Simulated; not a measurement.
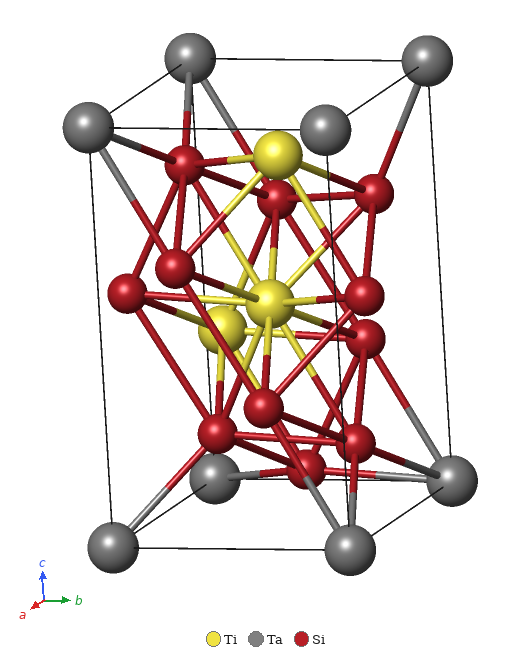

Crystal structure, ball-and-stick style, seen slightly off an axis. The wireframe shows the unit cell.

TaTi$_{3}$Si$_{8}$, a = 4.795 Å, b = 4.920 Å, c = 7.673 Å, α = 79.63°, β = 81.26°, γ = 75.76°. The structure was taken from a structure type filled with these elements by a generator (whether the compound takes this form wasn't checked). Earlier steps of the study, as a rule a relaxation of our own, may have changed the cell and positions, so they can lie some per cent off the listed ones. It went into a calculation with the program.

This one geometry was computed with an electronic-structure code (DFT, plane waves, PAW) at three levels of theory: r2SCAN, PBE and LDA.

> Which level gives the highest pressure at this volume, and what does that say about its equilibrium volume?

Highest: PBE (0.0 GPa), which points to the largest equilibrium volume. Lowest, with the smallest volume: LDA (-7.3 GPa). Levels within 0.5 GPa of each other can't be told apart.

> How does the band gap change with the level of theory?

All levels give a metal.

> Collect the results in a table.

| level | cutoff (eV) | k-mesh of the run's cell | gap (eV) | pressure (GPa) |
| --- | --- | --- | --- | --- |
| r2SCAN | 500 | 8×8×6 | metal | -2.5 |
| PBE | 420 | 8×8×6 | metal | 0.0 |
| LDA | 420 | 8×8×6 | metal | -7.3 |

Gaps are taken on the k-mesh, the band path or extra points of each run.

Wall-clock times with 12 atoms in the input: PBE single point, 6.3 min; LDA single point, 7.4 min; r2SCAN single point, 12 min. They ran on 4 threads of AMD EPYC (Zen 3). Launch command: `dft run input.yaml --threads 4 --pin off --max-ram 8192MiB --backend cpu --events-out ev --progress --plain --runs-dir out`. Each time covers all that its run computed. The hosts were shared with other jobs. The program was a development build.
